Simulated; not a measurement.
**LuBr5: a trial structure relaxed**

Where does this trial cell of LuBr5 go when cell and atoms are let free?

Computed with an electronic-structure code (DFT PBE, scalar-relativistic, plane waves, PAW, unless a step's input says otherwise).

1 further run of the same task is left out (it didn't finish).

## (1) Starting point

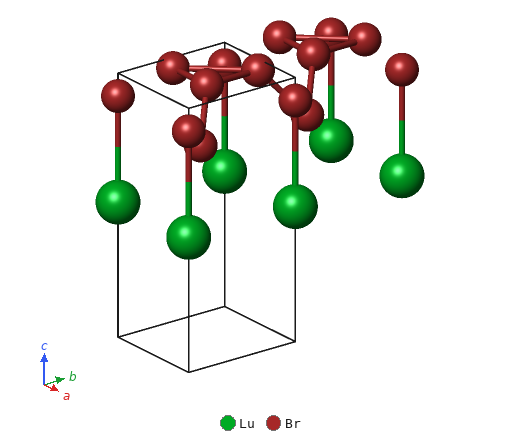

The starting structure, seen slightly off an axis (lutetium green, bromine red). 1×2×1 cells are drawn. Atoms on the faces are drawn again on the opposite ones.

Coordinates:

```
CELL_PARAMETERS angstrom
5.61262 0.00000 0.00000
-2.80631 4.86067 0.00000
0.00000 0.00000 8.49837
ATOMIC_POSITIONS crystal
Lu 0.00000 0.00000 0.51161
Br 0.66667 0.33333 0.77596
Br 0.49304 0.50696 0.96192
Br 0.49304 0.98609 0.96192
Br 0.01391 0.50696 0.96192
Br 0.00000 0.00000 0.91325
```

The cell is invented: random cell by space group and Wyckoff sites (P3m1, No. 156). Lengths come from tabulated atomic sizes and are only a guess.

## (2) Probe: one point on a coarse mesh

Input file input.yaml:

```yaml
crystal:
  lattice:
    - [5.61261622, 0.0, 0.0]
    - [-2.80630811, 4.86066823, 0.0]
    - [0.0, 0.0, 8.49837346]
  atoms:
    - { symbol: Lu, position: [0.0, 0.0, 0.51161183] }
    - { symbol: Br, position: [0.66666667, 0.33333333, 0.77595539] }
    - { symbol: Br, position: [0.49304263, 0.50695737, 0.96191752] }
    - { symbol: Br, position: [0.49304263, 0.98608526, 0.96191752] }
    - { symbol: Br, position: [0.01391474, 0.50695737, 0.96191752] }
    - { symbol: Br, position: [0.0, 0.0, 0.91324952] }
basis:
  ecutwfc: 420
kpoints:
  mp_grid: { grid: [6, 6, 2] }
hamiltonian:
  xc: pbe
scf:
  occupations: { method: gaussian, width: 0.1 }
  lower_state_search: "off"
output:
  forces: true
  stress: true
  eigenvalues: true
```

Command:

```sh
$ dft run input.yaml --threads 1 --pin off --max-ram 2560MiB --backend cpu --events-out ev --progress --plain --runs-dir out
```

Output, cut to the lines that bear on the results:

```text
[...]
SCF converged after 11 iterations
Free energy (F): -28638.895684 eV
[...]
E sigma→0 (E₀):  -28638.885863 eV
Entropy (-TS):   -0.019641 eV (-3.274 meV/atom)
Fermi energy:    4.444445 eV
[...]
--- Forces (eV/Å), atoms counted from 1 ---
  atom   1  Lu     0.00000000     0.00000000     1.33695661
  atom   2  Br     0.00000000     0.00000000   -10.02908629
  atom   3  Br    -2.96138376     1.70975571     3.44751571
  atom   4  Br     0.00000000    -3.41951142     3.44751571
  atom   5  Br     2.96138376     1.70975571     3.44751571
  atom   6  Br     0.00000000     0.00000000    -1.65036786
[...]
--- Stress (GPa, compression-positive) ---
       18.080008       0.000000       0.000000
        0.000000      18.080008       0.000000
       -0.000000       0.000000       7.023205
  P = ⅓ Tr σ = 14.3944 GPa (143.944 kbar)
--- Band table (eV; the first three rows and the last of 14) ---
[...]
```

It took 9 s on 1 thread of Arm Neoverse V2, shared host; peak memory 0.42 GiB.

From the probe: pressure 14.4 GPa, largest force 10.03 eV/Å, gap on this mesh none (metal). A guess like this is first relaxed loosely on the coarse mesh.

## (3) Rough relaxation on the coarse mesh

Edit input.yaml of step 2 so:

```diff
@@ -25 +25,6 @@
   eigenvalues: true
+relax:
+  adjacent_minimum: "off"
+  f_tol: 0.04
+  max_steps: 70
+  cell: { stress_tol: 0.4 }
```

Command:

```sh
$ dft run input.yaml --threads 1 --pin off --max-ram 2560MiB --backend cpu --events-out ev --progress --plain --runs-dir out
```

Output:

```text
Warning: RAYON_NUM_THREADS=1 ignored (pool sized by the plan → 1); use --threads N
Engine: dft, aarch64-unknown-linux-gnu
Pseudopotentials: kind: paw
Pseudopotential: Lu, paw, valence charge 25, recommended cutoff 420 eV (normal), Lu.paw
Pseudopotential: Br, paw, valence charge 7, recommended cutoff 420 eV (normal), Br.paw
Functional definition: PBE
  parameter kappa = 0.804
  parameter beta = 0.06672455060314922
  exchange = pbe_x(kappa = kappa, mu = beta*pi^2/3)
  correlation = pbe_c(beta = beta)
Crystal: 6 atoms, lattice volume = 231.845 Å³
Basis set: ecut = 420 eV, 4553 PW (Γ), exchange–correlation on 80×80×120 points (8 copies of the dense FFT grid, shifted against one another)
Bands: 36, of which v1, the nominal top of the filled ones, is band 30 counted from 1 (29 counted from 0)
Symmetry: 6 space group operations
Space group: P3m1 (ITA 156), of the structure as read, at distance tolerance 6.1e-5 Å
k-points: 14 of 72 (time reversal used)
Non-local potential: Lu, projectors of the file, l = 0: 3, l = 1: 2, l = 2: 2, l = 3: 3
Non-local potential: Br, projectors of the file, l = 0: 2, l = 1: 2, l = 2: 2
PAW form: soft (Blöchl's): semilocal exchange-correlation on the pseudo side does not see the compensation charge
PAW one-centre angular grid: Lu, 590 points (default); XC on 64 Gauss nodes
PAW one-centre angular grid: Br, 110 points (default); XC on 64 Gauss nodes
Initial density: superposition of atomic densities (neutral atoms: chi_scale 0, normalization atom), corrected by the library's trained network
Initial wavefunctions: pseudopotential atomic-orbital guess
Functional: x = pbe(κ = 0.804, μ = 0.2195149727645171), c = pbe(β = 0.06672455060314922)
SCF iter   1: F=—  HF=-28639.035707 eV  |F-HF|=—  |Δ(HF+E_count)|=         —  Δρ=7.58e-3  dr2=8.95e-1  ethr=1.77e-3  ⟨swp⟩=7.1  Hψ=2298  notcnv=0
preconditioner: auto → LDOS  [metal: Δε(μ)=0.096 eV  Ē_g=8.271 eV  σ=0.100 eV  W_gap=0.44  n_scr=34 (ndim 8)  ℏωp=17.6 eV  f_vac=0.220  D(μ)=3.36/eV (n_scr^D=22)  β→1.0]
SCF iter   2: F=—  HF=-28638.939105 eV  |F-HF|=—  |Δ(HF+E_count)|=   9.66e-2  Δρ=6.33e-3  dr2=3.11e-1  ethr=1.49e-3  ⟨swp⟩=3.6  Hψ=997  notcnv=0  defer=13
SCF iter   3: F=—  HF=-28638.900538 eV  |F-HF|=—  |Δ(HF+E_count)|=   3.86e-2  Δρ=1.57e-3  dr2=2.82e-2  ethr=5.19e-4  ⟨swp⟩=2.7  Hψ=965  notcnv=0  defer=2
SCF iter   4: F=—  HF=-28638.897982 eV  |F-HF|=—  |Δ(HF+E_count)|=   2.56e-3  Δρ=9.27e-4  dr2=4.45e-3  ethr=4.71e-5  ⟨swp⟩=2.0  Hψ=880  notcnv=0  defer=2
SCF iter   5: F=—  HF=-28638.895665 eV  |F-HF|=—  |Δ(HF+E_count)|=   2.32e-3  Δρ=3.47e-4  dr2=6.32e-4  ethr=7.42e-6  ⟨swp⟩=2.1  Hψ=960  notcnv=0  defer=2
SCF iter   6: F=—  HF=-28638.895645 eV  |F-HF|=—  |Δ(HF+E_count)|=   1.99e-5  Δρ=1.92e-4  dr2=2.67e-4  ethr=1.05e-6  ⟨swp⟩=2.1  Hψ=718  notcnv=0  defer=2
SCF iter   7: F=—  HF=-28638.895653 eV  |F-HF|=—  |Δ(HF+E_count)|=   7.61e-6  Δρ=1.06e-4  dr2=4.55e-5  ethr=4.45e-7  ⟨swp⟩=2.1  Hψ=686  notcnv=0  defer=2
SCF iter   8: F=—  HF=-28638.895684 eV  |F-HF|=—  |Δ(HF+E_count)|=   3.05e-5  Δρ=2.92e-5  dr2=6.34e-6  ethr=7.58e-8  ⟨swp⟩=2.0  Hψ=893  notcnv=0  defer=2
SCF iter   9: F=—  HF=-28638.895684 eV  |F-HF|=—  |Δ(HF+E_count)|=   4.05e-7  Δρ=1.14e-5  dr2=7.50e-7  ethr=1.06e-8  ⟨swp⟩=2.0  Hψ=590  notcnv=0  defer=2
SCF iter  10: F=—  HF=-28638.895684 eV  |F-HF|=—  |Δ(HF+E_count)|=   2.48e-8  Δρ=4.43e-6  dr2=1.07e-7  ethr=1.25e-9  ⟨swp⟩=2.1  Hψ=819  notcnv=0  defer=2
SCF iter  11: F=-28638.895684 eV  HF=-28638.895684 eV  |F-HF|=4.15e-10  |Δ(HF+E_count)|=  2.18e-11  Δρ=1.50e-6  dr2=1.00e-8  ethr=1.67e-10  ⟨swp⟩=7.9  Hψ=2279  notcnv=0
SCF 1 converged in 11 iterations: F = -28638.895684 eV  dr2 = 1.00e-8
relax step   1: F+E_penalty+E_count = -28638.89568395 eV  Δ(F+E_penalty+E_count) = +0.000e0 eV  max|allowed force component| = 1.003e1 eV/Å  Δτ_max = 0.0000 Å  P = +14.394 GPa  Ω = 231.845 Å³  (11 SCF iters, dr2 threshold 1.00e-7 eV, accepted)
[... from here on, the SCF cycles and remarks between the steps are left out ...]
relax step   2: F+E_penalty+E_count = -28642.85375377 eV  Δ(F+E_penalty+E_count) = -3.958e0 eV  max|allowed force component| = 4.744e0 eV/Å  Δτ_max = 0.1976 Å  P = +6.538 GPa  Ω = 249.762 Å³  energy of the carried Pulay correction = -1.730e-3 eV  (10 SCF iters, dr2 threshold 6.00e-7 eV, accepted)
relax step   3: F+E_penalty+E_count = -28645.13103645 eV  Δ(F+E_penalty+E_count) = -2.277e0 eV  max|allowed force component| = 3.714e0 eV/Å  Δτ_max = 0.1987 Å  P = +2.956 GPa  Ω = 258.678 Å³  energy of the carried Pulay correction = -2.544e-3 eV  (10 SCF iters, dr2 threshold 6.00e-7 eV, accepted)
relax step   4: F+E_penalty+E_count = -28647.02802422 eV  Δ(F+E_penalty+E_count) = -1.897e0 eV  max|allowed force component| = 3.374e0 eV/Å  Δτ_max = 0.1983 Å  P = +2.128 GPa  Ω = 261.963 Å³  energy of the carried Pulay correction = -2.837e-3 eV  (10 SCF iters, dr2 threshold 6.00e-7 eV, accepted)
relax step   5: F+E_penalty+E_count = -28648.11456122 eV  Δ(F+E_penalty+E_count) = -1.087e0 eV  max|allowed force component| = 2.546e0 eV/Å  Δτ_max = 0.2000 Å  P = +1.587 GPa  Ω = 256.262 Å³  energy of the carried Pulay correction = -2.327e-3 eV  (8 SCF iters, dr2 threshold 6.00e-7 eV, accepted)
relax step   6: F+E_penalty+E_count = -28648.78862546 eV  Δ(F+E_penalty+E_count) = -6.741e-1 eV  max|allowed force component| = 1.905e0 eV/Å  Δτ_max = 0.1903 Å  P = +0.938 GPa  Ω = 253.704 Å³  energy of the carried Pulay correction = -2.094e-3 eV  (8 SCF iters, dr2 threshold 6.00e-7 eV, accepted)
relax step   7: F+E_penalty+E_count = -28649.23892343 eV  Δ(F+E_penalty+E_count) = -4.503e-1 eV  max|allowed force component| = 1.436e0 eV/Å  Δτ_max = 0.2000 Å  P = +0.884 GPa  Ω = 249.405 Å³  energy of the carried Pulay correction = -1.697e-3 eV  (7 SCF iters, dr2 threshold 6.00e-7 eV, accepted)
relax step   8: F+E_penalty+E_count = -28649.59312259 eV  Δ(F+E_penalty+E_count) = -3.542e-1 eV  max|allowed force component| = 1.196e0 eV/Å  Δτ_max = 0.1938 Å  P = +1.312 GPa  Ω = 237.802 Å³  energy of the carried Pulay correction = -5.899e-4 eV  (10 SCF iters, dr2 threshold 6.00e-7 eV, accepted)
relax step   9: F+E_penalty+E_count = -28649.91538869 eV  Δ(F+E_penalty+E_count) = -3.223e-1 eV  max|allowed force component| = 9.241e-1 eV/Å  Δτ_max = 0.1941 Å  P = +0.625 GPa  Ω = 239.728 Å³  energy of the carried Pulay correction = -7.774e-4 eV  (8 SCF iters, dr2 threshold 6.00e-7 eV, accepted)
relax step  10: F+E_penalty+E_count = -28650.24428956 eV  Δ(F+E_penalty+E_count) = -3.289e-1 eV  max|allowed force component| = 7.909e-1 eV/Å  Δτ_max = 0.2000 Å  P = +0.740 GPa  Ω = 227.047 Å³  energy of the carried Pulay correction = +4.862e-4 eV  (9 SCF iters, dr2 threshold 6.00e-7 eV, accepted)
relax step  11: F+E_penalty+E_count = -28650.56738955 eV  Δ(F+E_penalty+E_count) = -3.231e-1 eV  max|allowed force component| = 5.743e-1 eV/Å  Δτ_max = 0.2000 Å  P = +0.809 GPa  Ω = 217.292 Å³  energy of the carried Pulay correction = +1.507e-3 eV  (9 SCF iters, dr2 threshold 6.00e-7 eV, accepted)
relax step  12: F+E_penalty+E_count = -28650.88844888 eV  Δ(F+E_penalty+E_count) = -3.211e-1 eV  max|allowed force component| = 5.569e-1 eV/Å  Δτ_max = 0.1953 Å  P = +0.533 GPa  Ω = 214.513 Å³  energy of the carried Pulay correction = +1.806e-3 eV  (9 SCF iters, dr2 threshold 6.00e-7 eV, accepted)
relax step  13: F+E_penalty+E_count = -28651.12115235 eV  Δ(F+E_penalty+E_count) = -2.327e-1 eV  max|allowed force component| = 7.443e-1 eV/Å  Δτ_max = 0.1950 Å  P = +0.340 GPa  Ω = 213.833 Å³  energy of the carried Pulay correction = +1.879e-3 eV  (9 SCF iters, dr2 threshold 6.00e-7 eV, accepted)
relax step  14: F+E_penalty+E_count = -28651.31514425 eV  Δ(F+E_penalty+E_count) = -1.940e-1 eV  max|allowed force component| = 4.427e-1 eV/Å  Δτ_max = 0.1948 Å  P = +0.111 GPa  Ω = 212.953 Å³  energy of the carried Pulay correction = +1.975e-3 eV  (9 SCF iters, dr2 threshold 6.00e-7 eV, accepted)
relax step  15: F+E_penalty+E_count = -28651.40523225 eV  Δ(F+E_penalty+E_count) = -9.009e-2 eV  max|allowed force component| = 1.294e-1 eV/Å  Δτ_max = 0.1939 Å  P = -0.002 GPa  Ω = 212.958 Å³  energy of the carried Pulay correction = +1.975e-3 eV  (9 SCF iters, dr2 threshold 6.00e-7 eV, accepted)
relax step  16: F+E_penalty+E_count = -28651.28846116 eV  Δ(F+E_penalty+E_count) = +1.168e-1 eV  max|allowed force component| = 7.319e-1 eV/Å  Δτ_max = 0.1992 Å  P = -1.150 GPa  Ω = 222.303 Å³  energy of the carried Pulay correction = +9.770e-4 eV  (7 SCF iters, dr2 threshold 6.00e-7 eV, rejected (line search))
relax step  17: F+E_penalty+E_count = -28651.40409897 eV  Δ(F+E_penalty+E_count) = +1.133e-3 eV  max|allowed force component| = 1.756e-1 eV/Å  Δτ_max = 0.0964 Å  P = -0.212 GPa  Ω = 218.983 Å³  energy of the carried Pulay correction = +1.327e-3 eV  (9 SCF iters, rejected (line search))
relax step  18: F+E_penalty+E_count = -28651.41071063 eV  Δ(F+E_penalty+E_count) = -5.478e-3 eV  max|allowed force component| = 5.320e-2 eV/Å  Δτ_max = 0.0482 Å  P = +0.022 GPa  Ω = 214.948 Å³  energy of the carried Pulay correction = +1.759e-3 eV  (9 SCF iters, accepted)
relax step  19: F+E_penalty+E_count = -28651.41464187 eV  Δ(F+E_penalty+E_count) = -3.931e-3 eV  max|allowed force component| = 1.481e-2 eV/Å  Δτ_max = 0.0623 Å  P = +0.029 GPa  Ω = 218.625 Å³  energy of the carried Pulay correction = +1.365e-3 eV  (7 SCF iters, dr2 threshold 1.77e-7 eV, accepted)
relax step  20: F+E_penalty+E_count = -28651.41618903 eV  Δ(F+E_penalty+E_count) = -1.547e-3 eV  max|allowed force component| = 4.230e-2 eV/Å  Δτ_max = 0.0626 Å  P = +0.035 GPa  Ω = 223.163 Å³  energy of the carried Pulay correction = +8.874e-4 eV  (9 SCF iters, accepted)
relax step  21: F+E_penalty+E_count = -28651.41638172 eV  Δ(F+E_penalty+E_count) = -1.927e-4 eV  max|allowed force component| = 6.790e-3 eV/Å  Δτ_max = 0.0237 Å  P = +0.001 GPa  Ω = 225.266 Å³  energy of the carried Pulay correction = +6.693e-4 eV  (6 SCF iters, dr2 threshold 1.12e-7 eV, accepted)
relax step  22: F+E_penalty+E_count = -28651.41580292 eV  Δ(F+E_penalty+E_count) = +5.788e-4 eV  max|allowed force component| = 5.572e-3 eV/Å  Δτ_max = 0.0000 Å  P = -0.001 GPa  Ω = 225.266 Å³  stress off target by 1.76e-2 GPa  SCF on the basis re-selected at this cell (its energy is not comparable with the rows above)  (5 SCF iters)
basis re-selected at this cell: Δ(F+E_penalty+E_count) = +5.788e-4 eV, ΔP = -0.003 GPa vs the last step (what re-selecting the basis moved, of the pressure what is left beyond the Pulay correction that the steps carried, after the strain that the cell walked since its last selection, with what the two solves' SCF thresholds leave and, on support functions, any second-order correction that the steps lacked; it is no measure of the basis error at this ecutwfc). The dense FFT grid was sized anew with the basis: this SCF ran on 40×40×54 points, the steps before it on 40×40×60, so part of this shift can come from that change (see relax.cell in the input reference). This SCF's stress stands 1.76e-2 GPa from its target on what of the cell is left free (relax.cell.stress_tol is 4.00e-1 GPa) and its largest allowed force component is 5.57e-3 eV/Å (relax.f_tol is 4.00e-2 eV/Å): within both
SCF converged after 5 iterations
Free energy (F): -28651.415803 eV
Harris-Foulkes:  -28651.415803 eV  (|F-HF|=4.55e-10)
Internal energy: -28651.392210 eV  (E = F + TS)
E sigma→0 (E₀):  -28651.404006 eV
Entropy (-TS):   -0.023593 eV (-3.932 meV/atom)
Fermi energy:    3.102413 eV
--- Per-component energies (eV) ---
  E_band       = -412.809946
  E_kinetic    = 1074.048353
  E_local      = -11292.493804  (includes V_loc(G=0)·N_el)
  E_nonlocal   = 928.896610
  E_hartree    = 4673.312458
  E_xc         = -1533.845325
  E_vxc        = -767.377825  (∫ρ·V_xc dr)
  E_paw        = -18607.050286  (= ΣΔE_a)
  E_vpaw       = 297.492089  (= ΣTr[D̂ρ^β])
  E_aug_tail   = 0.000039  (compensation charges beyond the density's cutoff)
  E_ewald      = -3894.260253
  E_smearing   = -0.023593  (= −TS)
  E_closure    = 0.000000  (closes the sum)
  Σ components = -28651.415803   (vs F -28651.415803, Δ=0.00e0)
--- Forces (eV/Å), atoms counted from 1 ---
  atom   1  Lu     0.00000000    -0.00000000     0.00555613
  atom   2  Br     0.00000000     0.00000000    -0.00291618
  atom   3  Br     0.00347971    -0.00200901    -0.00245732
  atom   4  Br     0.00000000     0.00401802    -0.00245732
  atom   5  Br    -0.00347971    -0.00200901    -0.00245732
  atom   6  Br     0.00000000    -0.00000000     0.00463859
  max |Σ_I F_I| component: 9.34e-5 eV/Å
--- Stress (GPa, compression-positive) ---
       -0.010503       0.000000       0.000000
        0.000000      -0.010503      -0.000000
        0.000000      -0.000000       0.017566
  P = ⅓ Tr σ = -0.0011 GPa (-0.011 kbar)
--- Band table (eV; the first three rows and the last of 14) ---
  k-point 0: bands = ["-54.7735", "-25.4100", "-25.4100", "-25.2871", "-13.3269", "-11.2379", "-11.2379", "-11.0195", "-10.1877", "-3.5906", "-3.4910", "-3.4693", "-3.4448", "-3.4448", "-3.4235", "-3.4235", "-3.4224", "-1.8432", "-1.8432", "-1.3195", "0.1182", "0.4363", "0.4363", "1.0127", "1.0127", "2.0644", "2.0644", "2.1393", "2.9508", "3.8744", "3.8744", "4.2803", "5.3955", "5.9438", "5.9438", "6.2571"]
[... 3 lines left out ...]
--- Relaxed structure (21 steps of the walk, 19 accepted, 1 SCFs on fresh bases) ---
  F+E_penalty+E_count = -28651.41580292 eV   max|allowed force component| = 5.572e-3 eV/Å   (the final SCF, on the basis selected at the relaxed cell)
  cell:  # Å, volume = 225.2661 Å³
    - [5.771879629542518, 7.038283855273718e-34, 7.74211224080109e-33]
    - [-2.885939814771259, 4.998594386769735, 2.1226876203504885e-33]
    - [1.1722761471737982e-32, 1.0479438285341527e-32, 7.807835390584443]
  atoms:
    - { symbol: Lu, position: [-5.25857131945847e-17, 2.5196269511003258e-17, 0.3939087916440835] }
    - { symbol: Br, position: [0.6666666666666667, 0.33333333333333337, 0.5346927473523865] }
    - { symbol: Br, position: [0.498991608379151, 0.5010083916208489, 1.1480290799425852] }
    - { symbol: Br, position: [0.4989916083791509, 0.9979832167583019, 1.1480290799425852] }
    - { symbol: Br, position: [0.0020167832416976006, 0.5010083916208489, 1.1480290799425852] }
    - { symbol: Br, position: [-5.25857131945847e-17, 2.5196269511003258e-17, 0.7138805211757735] }
```

Run time: 4.3 min. Hardware: 1 thread of Arm Neoverse V2, shared host; peak memory 0.45 GiB.

Relaxation path:

```csv
step,E - E(step 1) (eV/cell),largest force component (eV/Å),pressure (GPa),volume (Å³)
1,0.0000,10.0291,14.39,231.84
2,-3.9581,4.7440,6.54,249.76
3,-6.2354,3.7142,2.96,258.68
4,-8.1323,3.3735,2.13,261.96
5,-9.2189,2.5460,1.59,256.26
6,-9.8929,1.9051,0.94,253.70
7,-10.3432,1.4360,0.88,249.41
8,-10.6974,1.1959,1.31,237.80
9,-11.0197,0.9241,0.63,239.73
10,-11.3486,0.7909,0.74,227.05
11,-11.6717,0.5743,0.81,217.29
12,-11.9928,0.5569,0.53,214.51
13,-12.2255,0.7443,0.34,213.83
14,-12.4195,0.4427,0.11,212.95
15,-12.5095,0.1294,0.00,212.96
16,-12.3928,0.7319,-1.15,222.30
17,-12.5084,0.1756,-0.21,218.98
18,-12.5150,0.0532,0.02,214.95
19,-12.5190,0.0148,0.03,218.63
20,-12.5205,0.0423,0.03,223.16
21,-12.5207,0.0068,0.00,225.27
22,-12.5201,0.0056,0.00,225.27
```

Step 1 is the start. Step 22 repeats the geometry before it on a plane-wave basis chosen anew for that cell, so its energy need not be comparable with the rows above. Steps 16, 17 were tried and not accepted.

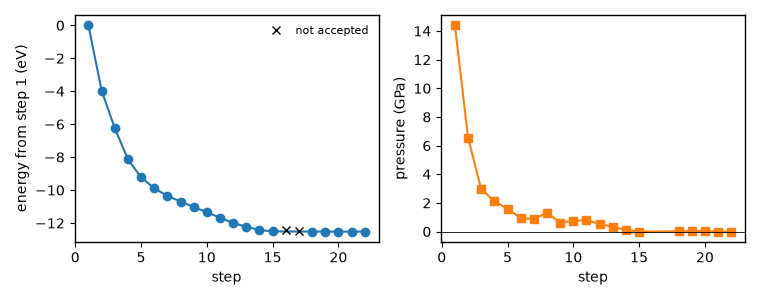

Energy and pressure along the relaxation.

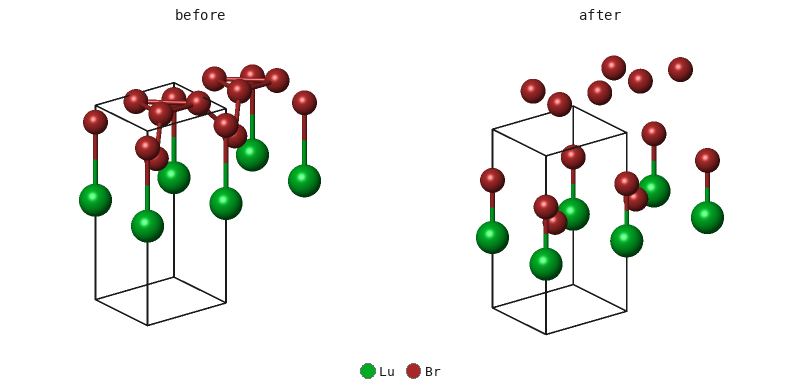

The structure before (left) and after (right) the relaxation, drawn at the same scale.

|  | before | after | change |
| --- | --- | --- | --- |
| a (Å) | 5.613 | 5.772 | +2.8 % |
| b (Å) | 5.613 | 5.772 | +2.8 % |
| c (Å) | 8.498 | 7.808 | -8.1 % |
| volume (Å³/atom) | 38.64 | 37.54 | -2.8 % |
| shortest distance (Å) | 2.312 | 2.498 | +8.0 % |
| space group (0.01 Å) | P3m1 | P3m1 | same |

Forces and stress were held to the start's 6 operations: a distortion of lower symmetry was not tested.

(Continued in part 2 of 2.)
